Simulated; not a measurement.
# MoSi₂P₄ monolayer: electron bands in an electric field

MoSi₂P₄ monolayer, a = 3.415 Å in the plane. A PBE calculation by the program (a plane-wave cutoff of 420 eV and 18 × 18 × 1 k-points). The field stands at right angles to the layer. Each panel has its zero at its own valence-band top.

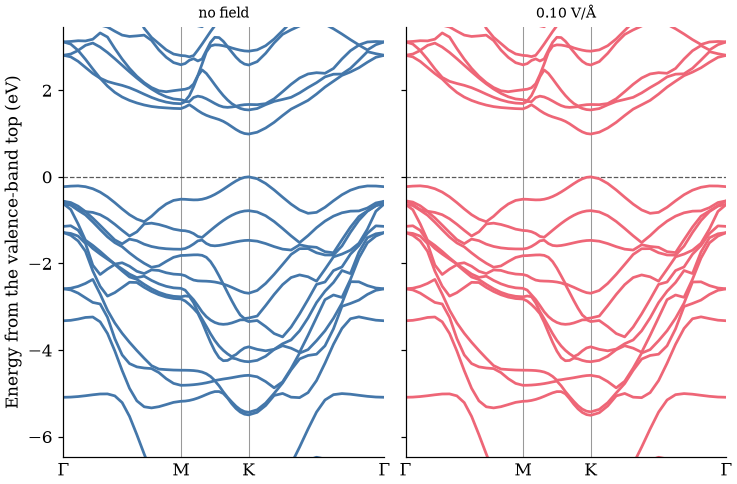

| field | gap on the path (eV) | smallest vertical gap (eV) | valence top | conduction bottom |
| --- | --- | --- | --- | --- |
| no field | 0.99 | 0.99 | K | K |
| 0.10 V/Å | 0.99 | 0.99 | K | K |

The gap on this path changes by less than 0.01 eV. PBE as a rule gives too small a gap, so the measured one is probably larger. Spin–orbit coupling isn't included.

Measured cost of the runs behind these results (PBE-D3(BJ), Si2MoP4, 7 atoms, k-mesh 18×18×1, cutoff 420 eV), all on 2 threads of Intel Xeon Platinum 8559C (Emerald Rapids), shared host:

| run | wall time |
| --- | --- |
| SCF, bands and DOS | 17 s |
| SCF and bands | 18 s |
